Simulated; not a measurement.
# The band structure of 1T-MgF₂ bilayer in an electric field

1T-MgF₂ bilayer, a = 3.108 Å in the plane. Computed with PBE (a plane-wave cutoff of 420 eV and 18 × 18 × 1 k-points). The field stands at right angles to the layer. Each panel has its zero at its own valence-band top.

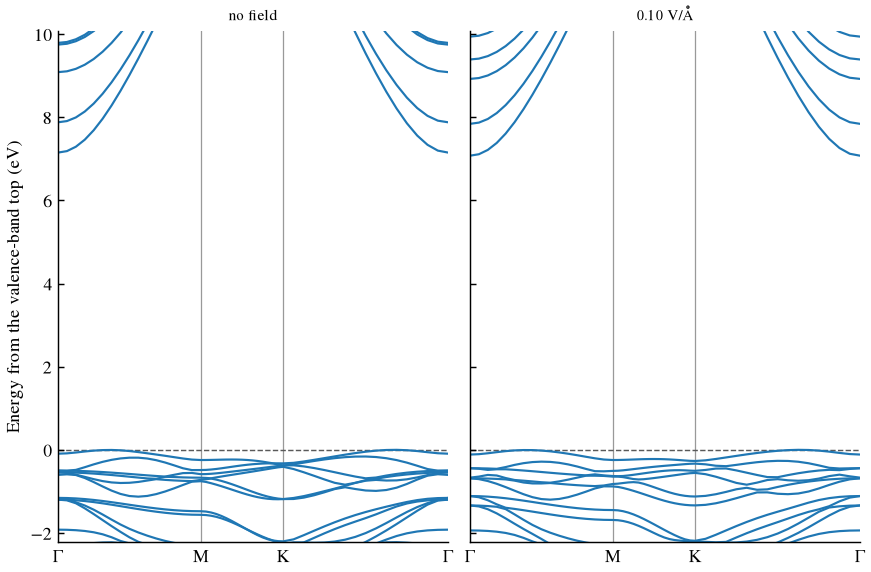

```
   field  gap on the path (eV)  smallest vertical gap (eV)                                     valence top  conduction bottom
no field                  7.15                        7.24  between Γ and K (about 31 % of the way from Γ)                  Γ
0.10 V/Å                  7.08                        7.19  between Γ and K (about 38 % of the way from Γ)                  Γ
```

The gap on this path is largest with no field, 7.15 eV, and smallest with 0.10 V/Å, 7.08 eV. Gaps from PBE tend to fall short of measured ones, often by a third or more.

Wall times of the underlying runs (PBE-D4, MgF2, 6 atoms, k-mesh 18×18×1, cutoff 420 eV):

| run | hardware | wall time |
| --- | --- | --- |
| SCF, bands and DOS | 2 threads of Arm Neoverse N1, shared host | 1.8 min |
| SCF and bands (altered settings) | 2 threads of Arm Neoverse N1, overloaded host | 94 s |
